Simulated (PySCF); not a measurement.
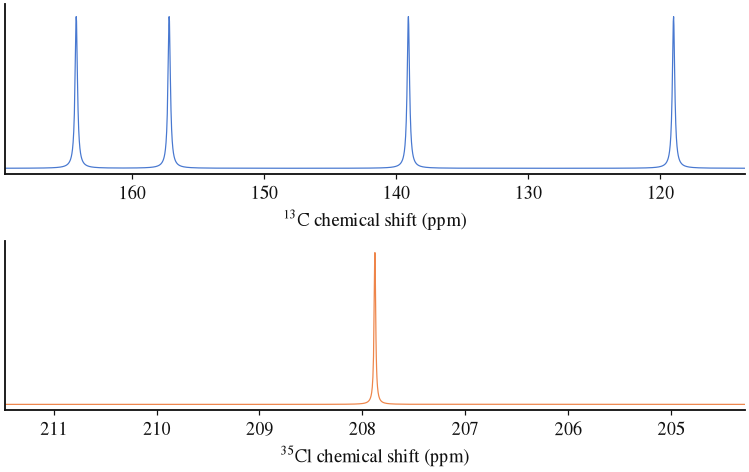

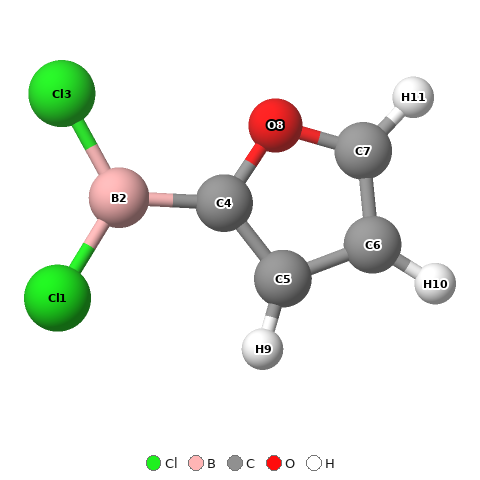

Spectrum and numbered structure of C₄H₃BCl₂O, SMILES ClB(Cl)c1ccco1. GIAO shifts, PBE0/pcSseg-1, PySCF, at a GFN2-xTB geometry (no frequency check), against TMS for ¹³C and HCl for ³⁵Cl computed at the same level (Cl: the usual scale starts at aqueous chloride instead). Gas phase, fully decoupled, line heights follow the number of nuclei, widths are arbitrary (no quadrupolar broadening); values of one conformer, averaged over nuclei that symmetry or rotation about single bonds exchange, these motions taken as fast; other conformers aren't averaged in.

### Which atoms give which ¹³C line?

```
δ (ppm)  nuclei  atoms
  164.2       1     C4
  157.2       1     C7
  139.1       1     C5
  119.0       1     C6
```

### Where does the ³⁵Cl line lie?

At 207.9 ppm (Cl1 and Cl3).

Note: the tight-binding geometry is rougher than a DFT one and adds to the error.

Timing: the PBE0/pcSseg-1 NMR shielding run behind this (11 atoms in its input) took 17 s on one thread (processor not recorded).
